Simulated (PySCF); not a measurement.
# 1-chloro-2,2-dimethylpropane (C₅H₁₁Cl): runs on many settings

Which settings matter for 1-chloro-2,2-dimethylpropane (C₅H₁₁Cl) (`CC(C)(C)CCl`)?

Programs: PySCF 2.14.0, with density-fitted response routines of our own. Each step states its level of theory. These are calculated values for one molecule, in the gas phase or a continuum, unless marked as measured. Atoms count from 0, in the outputs and in this text.

1 further run of the same task is left out (for a known fault of the program).

## (1) Starting geometry

17 atoms, charge 0, multiplicity 1; geometry from: GFN2-xTB.

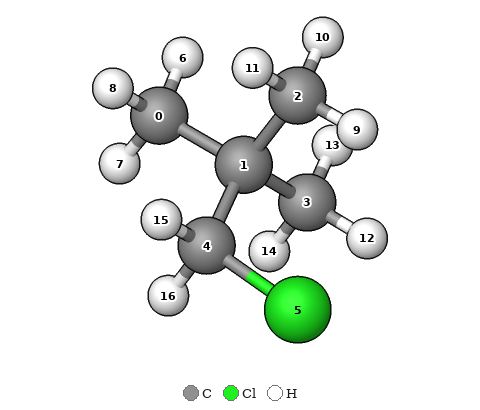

As it starts; carbon grey, chlorine green, hydrogen white, atoms numbered.

## (2) Indirect couplings: wB97X/aug-cc-pVDZ

Job settings and geometry (Å):

```
{"job": {"kind": "j", "xc": "wB97X", "basis": "aug-cc-pVDZ", "scf": {"conv": 1e-15, "max_cycle": 70}}, "charge": 0, "multiplicity": 1}
C     -0.413721    -1.501469     0.087928
C     -0.006242    -0.027821    -0.014202
C     -0.997879     0.715791    -0.910239
C      1.405223     0.072408    -0.594406
C     -0.035994     0.556932     1.400590
Cl     0.419970     2.279544     1.438804
H     -0.405913    -1.956176    -0.899397
H      0.276511    -2.051060     0.724002
H     -1.414926    -1.598489     0.501428
H     -0.732182     1.767224    -0.982682
H     -0.993044     0.289784    -1.910340
H     -2.006516     0.640723    -0.509053
H      1.717184     1.111342    -0.660699
H      1.433390    -0.359353    -1.591763
H      2.115751    -0.461768     0.033136
H     -1.038048     0.495646     1.826163
H      0.669437     0.038772     2.050819
```

With the program's defaults for keys left out, this is: wB97X/aug-cc-pVDZ indirect spin-spin coupling, non-relativistic, gas phase.

Command:

```console
OMP_NUM_THREADS=1 python probes_run.py task.json out
```

The driver reads the jobs from task.json and runs them one after another.

Output:

```text
final grid: 126880 points
cycle   1  E = -657.3079606832  dE =  7.735e-01  |g| = 3.352e-01  |ddm| = 1.356e+01
cycle   2  E = -657.3279461993  dE = -1.999e-02  |g| = 2.533e-01  |ddm| = 1.939e+00
cycle   3  E = -657.3433199725  dE = -1.537e-02  |g| = 3.423e-02  |ddm| = 7.656e-01
cycle   4  E = -657.3436917046  dE = -3.717e-04  |g| = 1.384e-02  |ddm| = 1.995e-01
cycle   5  E = -657.3437460550  dE = -5.435e-05  |g| = 2.566e-03  |ddm| = 7.785e-02
cycle   6  E = -657.3437486688  dE = -2.614e-06  |g| = 1.030e-03  |ddm| = 1.499e-02
cycle   7  E = -657.3437490856  dE = -4.168e-07  |g| = 2.522e-04  |ddm| = 6.364e-03
cycle   8  E = -657.3437491131  dE = -2.756e-08  |g| = 7.675e-05  |ddm| = 1.973e-03
cycle   9  E = -657.3437491158  dE = -2.688e-09  |g| = 1.724e-05  |ddm| = 6.590e-04
cycle  10  E = -657.3437491159  dE = -1.153e-10  |g| = 5.392e-06  |ddm| = 1.246e-04
cycle  11  E = -657.3437491159  dE = -1.023e-11  |g| = 9.221e-07  |ddm| = 4.526e-05
cycle  12  E = -657.3437491160  dE = -1.819e-12  |g| = 3.288e-07  |ddm| = 9.106e-06
cycle  13  E = -657.3437491160  dE = -2.274e-12  |g| = 1.245e-07  |ddm| = 2.421e-06
cycle  14  E = -657.3437491160  dE =  3.865e-12  |g| = 3.883e-08  |ddm| = 1.021e-06
cycle  15  E = -657.3437491160  dE = -2.956e-12  |g| = 1.974e-08  |ddm| = 1.411e-07
cycle  16  E = -657.3437491160  dE = -2.501e-12  |g| = 9.080e-09  |ddm| = 1.218e-07
cycle  17  E = -657.3437491160  dE =  4.093e-12  |g| = 5.709e-09  |ddm| = 2.157e-08
cycle  18  E = -657.3437491160  dE = -2.274e-13  |g| = 5.090e-09  |ddm| = 2.204e-08
cycle  19  E = -657.3437491159  dE =  3.183e-12  |g| = 4.073e-09  |ddm| = 9.889e-09
cycle  20  E = -657.3437491160  dE = -1.592e-12  |g| = 4.135e-09  |ddm| = 1.636e-08
cycle  21  E = -657.3437491160  dE = -2.956e-12  |g| = 3.640e-09  |ddm| = 1.629e-08
cycle  22  E = -657.3437491160  dE =  2.046e-12  |g| = 4.127e-09  |ddm| = 1.286e-08
cycle  23  E = -657.3437491159  dE =  1.819e-12  |g| = 2.580e-09  |ddm| = 1.471e-08
cycle  24  E = -657.3437491160  dE = -1.137e-12  |g| = 2.757e-09  |ddm| = 8.153e-09
cycle  25  E = -657.3437491160  dE = -2.728e-12  |g| = 1.776e-09  |ddm| = 4.200e-09
cycle  26  E = -657.3437491160  dE =  4.547e-13  |g| = 1.295e-09  |ddm| = 2.974e-09
cycle  27  E = -657.3437491160  dE =  9.095e-13  |g| = 9.531e-10  |ddm| = 2.645e-09
cycle  28  E = -657.3437491160  dE =  9.095e-13  |g| = 8.318e-10  |ddm| = 1.987e-09
cycle  29  E = -657.3437491160  dE = -2.046e-12  |g| = 8.060e-10  |ddm| = 1.840e-09
cycle  30  E = -657.3437491160  dE =  2.274e-12  |g| = 7.089e-10  |ddm| = 1.841e-09
cycle  31  E = -657.3437491160  dE = -6.821e-13  |g| = 7.611e-10  |ddm| = 1.902e-09
cycle  32  E = -657.3437491160  dE = -2.046e-12  |g| = 5.369e-10  |ddm| = 1.303e-09
cycle  33  E = -657.3437491160  dE =  1.364e-12  |g| = 3.245e-10  |ddm| = 1.241e-09
cycle  34  E = -657.3437491160  dE =  1.364e-12  |g| = 2.898e-10  |ddm| = 1.809e-09
cycle  35  E = -657.3437491160  dE = -1.819e-12  |g| = 2.905e-10  |ddm| = 2.641e-09
cycle  36  E = -657.3437491160  dE =  1.364e-12  |g| = 2.697e-10  |ddm| = 6.472e-10
cycle  37  E = -657.3437491160  dE =  4.547e-13  |g| = 2.258e-10  |ddm| = 9.249e-10
cycle  38  E = -657.3437491160  dE = -2.046e-12  |g| = 1.687e-10  |ddm| = 7.891e-10
cycle  39  E = -657.3437491160  dE =  0.000e+00  |g| = 1.252e-10  |ddm| = 2.347e-09
converged SCF energy = -657.3437491160

Indirect spin-spin couplings (Hz)
  i      j    bonds     total        FC       PSO       DSO        SD
  0 C    1 C    1     59.690    59.826    -0.396     0.259         -
  0 C    2 C    2     -4.664    -4.524    -0.159     0.019         -
  0 C    3 C    2     -4.691    -4.551    -0.159     0.020         -
  0 C    4 C    2     -5.560    -5.582    -0.029     0.051         -
  0 C    6 H    1    134.689   133.090     0.827     0.772         -
  0 C    7 H    1    130.969   129.313     0.879     0.777         -
  0 C    8 H    1    131.077   129.421     0.880     0.777         -
  0 C    9 H    3      7.413     7.555     0.279    -0.420         -
  0 C   10 H    3      1.962     1.961    -0.043     0.044         -
  0 C   11 H    3      1.936     1.922    -0.046     0.060         -
  0 C   12 H    3      7.412     7.554     0.279    -0.420         -
  0 C   13 H    3      1.963     1.963    -0.043     0.043         -
  0 C   14 H    3      1.939     1.925    -0.046     0.060         -
  0 C   15 H    3      1.456     1.409    -0.054     0.102         -
  0 C   16 H    3      1.461     1.413    -0.054     0.102         -
  1 C    2 C    1     63.524    63.712    -0.456     0.268         -
  1 C    3 C    1     63.477    63.665    -0.456     0.268         -
  1 C    4 C    1     67.130    67.684    -0.865     0.310         -
  1 C    6 H    2     -3.311    -3.367     0.020     0.036         -
  1 C    7 H    2     -3.355    -3.414     0.036     0.022         -
  1 C    8 H    2     -3.383    -3.442     0.036     0.023         -
  1 C    9 H    2     -3.947    -4.043     0.016     0.081         -
  1 C   10 H    2     -3.019    -3.073     0.014     0.040         -
  1 C   11 H    2     -3.173    -3.208    -0.011     0.045         -
  1 C   12 H    2     -3.932    -4.028     0.016     0.081         -
  1 C   13 H    2     -3.023    -3.077     0.014     0.040         -
  1 C   14 H    2     -3.188    -3.223    -0.011     0.045         -
  1 C   15 H    2     -2.429    -2.429    -0.101     0.101         -
  1 C   16 H    2     -2.425    -2.425    -0.101     0.101         -
  2 C    3 C    2     -4.595    -4.471    -0.147     0.023         -
  2 C    4 C    2     -5.068    -4.966    -0.148     0.046         -
  2 C    6 H    3      1.756     1.755    -0.056     0.056         -
  2 C    7 H    3      6.881     7.041     0.271    -0.430         -
  2 C    8 H    3      1.745     1.743    -0.057     0.059         -
  2 C    9 H    1    135.128   133.523     0.751     0.854         -
  2 C   10 H    1    131.867   130.179     0.882     0.806         -
  2 C   11 H    1    130.981   129.265     0.891     0.826         -
  2 C   12 H    3      1.605     1.564    -0.043     0.084         -
  2 C   13 H    3      1.849     1.823    -0.036     0.062         -
  2 C   14 H    3      6.760     6.899     0.286    -0.425         -
  2 C   15 H    3      1.763     1.691    -0.035     0.108         -
  2 C   16 H    3      4.936     5.083     0.273    -0.420         -
  3 C    4 C    2     -5.054    -4.952    -0.148     0.046         -
  3 C    6 H    3      1.753     1.753    -0.056     0.057         -
  3 C    7 H    3      1.742     1.740    -0.057     0.059         -
  3 C    8 H    3      6.886     7.047     0.270    -0.431         -
  3 C    9 H    3      1.605     1.564    -0.043     0.084         -
  3 C   10 H    3      1.850     1.824    -0.036     0.062         -
  3 C   11 H    3      6.754     6.893     0.286    -0.425         -
  3 C   12 H    1    134.971   133.365     0.752     0.854         -
  3 C   13 H    1    131.935   130.247     0.881     0.806         -
  3 C   14 H    1    130.961   129.245     0.891     0.826         -
  3 C   15 H    3      4.925     5.071     0.273    -0.420         -
  3 C   16 H    3      1.761     1.688    -0.035     0.108         -
  4 C    6 H    3     10.504    10.559     0.313    -0.367         -
  4 C    7 H    3      2.326     2.178    -0.014     0.162         -
  4 C    8 H    3      2.326     2.178    -0.014     0.162         -
  4 C    9 H    3      1.752     1.721    -0.085     0.116         -
  4 C   10 H    3      7.170     7.276     0.269    -0.375         -
  4 C   11 H    3      1.901     1.885    -0.137     0.153         -
  4 C   12 H    3      1.757     1.727    -0.085     0.116         -
  4 C   13 H    3      7.177     7.282     0.269    -0.375         -
  4 C   14 H    3      1.902     1.885    -0.137     0.153         -
  4 C   15 H    1    146.344   145.370    -0.118     1.092         -
  4 C   16 H    1    146.459   145.484    -0.118     1.093         -
  6 H    7 H    2    -11.109   -10.692     1.904    -2.321         -
  6 H    8 H    2    -11.110   -10.694     1.903    -2.318         -
  6 H    9 H    4     -0.169     0.202     1.090    -1.461         -
  6 H   10 H    4      0.481     0.065    -1.024     1.440         -
  6 H   11 H    4     -0.244    -0.164     0.342    -0.422         -
  6 H   12 H    4     -0.168     0.204     1.090    -1.462         -
  6 H   13 H    4      0.479     0.063    -1.023     1.439         -
  6 H   14 H    4     -0.245    -0.165     0.344    -0.424         -
  6 H   15 H    4     -0.238     0.097     1.078    -1.413         -
  6 H   16 H    4     -0.241     0.094     1.079    -1.414         -
  7 H    8 H    2    -10.529   -10.125     1.911    -2.314         -
  7 H    9 H    4      2.371     2.848     1.344    -1.822         -
  7 H   10 H    4     -0.274     0.136     1.107    -1.518         -
  7 H   11 H    4     -0.224     0.172     1.103    -1.499         -
  7 H   12 H    4     -0.238     0.129     1.084    -1.451         -
  7 H   13 H    4     -0.270    -0.173     0.367    -0.464         -
  7 H   14 H    4      0.532     0.082    -1.051     1.500         -
  7 H   16 H    4      0.671     0.079    -1.109     1.700         -
  8 H    9 H    4     -0.240     0.127     1.084    -1.451         -
  8 H   10 H    4     -0.270    -0.173     0.366    -0.463         -
  8 H   11 H    4      0.535     0.085    -1.052     1.502         -
  8 H   12 H    4      2.374     2.852     1.345    -1.822         -
  8 H   13 H    4     -0.275     0.136     1.107    -1.518         -
  8 H   14 H    4     -0.223     0.174     1.103    -1.500         -
  8 H   15 H    4      0.668     0.077    -1.109     1.700         -
  9 H   10 H    2    -10.972   -10.666     1.840    -2.146         -
  9 H   11 H    2    -10.862   -10.601     1.808    -2.069         -
  9 H   12 H    4      0.634     0.072    -1.104     1.666         -
  9 H   13 H    4     -0.196    -0.168     0.324    -0.352         -
  9 H   14 H    4     -0.294     0.090     1.095    -1.479         -
  9 H   15 H    4     -0.199    -0.169     0.300    -0.330         -
  9 H   16 H    4     -0.831    -0.284     1.105    -1.651         -
 10 H   11 H    2    -10.811   -10.455     1.885    -2.241         -
 10 H   12 H    4     -0.197    -0.169     0.324    -0.352         -
 10 H   13 H    4      0.534     0.096    -1.035     1.474         -
 10 H   14 H    4     -0.224     0.165     1.099    -1.488         -
 10 H   15 H    4     -0.295     0.046     1.075    -1.415         -
 10 H   16 H    4      1.319     1.814     1.321    -1.816         -
 11 H   12 H    4     -0.293     0.091     1.095    -1.480         -
 11 H   13 H    4     -0.226     0.163     1.099    -1.487         -
 11 H   14 H    4      2.284     2.774     1.349    -1.839         -
 11 H   15 H    4      0.627     0.017    -1.118     1.728         -
 11 H   16 H    4     -0.314     0.102     1.046    -1.462         -
 12 H   13 H    2    -11.008   -10.704     1.839    -2.143         -
 12 H   14 H    2    -10.822   -10.562     1.806    -2.065         -
 12 H   15 H    4     -0.826    -0.280     1.105    -1.651         -
 12 H   16 H    4     -0.199    -0.169     0.300    -0.330         -
 13 H   14 H    2    -10.806   -10.449     1.888    -2.245         -
 13 H   15 H    4      1.316     1.811     1.321    -1.816         -
 13 H   16 H    4     -0.298     0.042     1.075    -1.415         -
 14 H   15 H    4     -0.313     0.102     1.046    -1.462         -
 14 H   16 H    4      0.631     0.021    -1.118     1.728         -
 15 H   16 H    2     -9.345    -9.179     1.542    -1.708         -
```

Run time: 95 s. Hardware: 1 thread of Arm Neoverse V2, shared host; peak memory 1 GiB.

Despite a needlessly tight threshold, the SCF converged in 39 cycles.

This basis has no tight s functions, so the Fermi-contact terms are rough.

Couplings of 1 Hz or more, nine at most for each number of bonds, with means over like pairs (isotopes 13C, 1H):

```csv
pair,bonds,J (Hz),Fermi contact (Hz)
C4–H15,1,146.4,145.4
C0–H6,1,132.5,130.8
C1–C4,1,67.1,67.7
C0–C1,1,62.2,62.4
H6–H7,2,-10.9,-10.5
H15–H16,2,-9.3,-9.2
C0–C4,2,-5.2,-5.2
C0–C2,2,-4.6,-4.5
C1–H6,2,-3.4,-3.4
C1–H15,2,-2.4,-2.4
C4–H6,3,4.1,4.1
C0–H9,3,3.5,3.6
C0–H15,3,2.7,2.7
```

The spin-dipole term was not solved, so all couplings lack that part.

The response was solved for the nuclei of C, H alone, so couplings that need other nuclei can be missing.

Quadrupole couplings from the field gradients of the same density:

```csv
atom,isotope,eQq/h (MHz),η
Cl5,35Cl,-64.5,0.02
```

[end of part 1 of 2]
